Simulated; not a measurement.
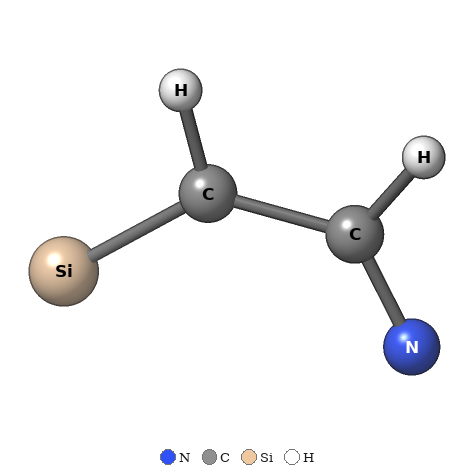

A ball-and-stick model of a molecule. Every bond is drawn as one stick, whatever its order.

Charge 0, doublet. The computed structure is the end point of a PBE-D4/def2-SVP optimisation. No frequency run is at hand to confirm it as a minimum.

Give the formula.

Answer. C2H2NSi, 6 atoms: 2 carbon, 2 hydrogen, 1 nitrogen and 1 silicon.

Count the bonded pairs by element.

Answer. 2 C–H, 1 C–N, 1 C–C, 1 C–Si. Sticks follow a distance rule.

Time and hardware: the calculation behind this (6 atoms in its input) took 29 s of wall time on 2 threads of Arm Neoverse V2. The host was shared, and the program was a development build.
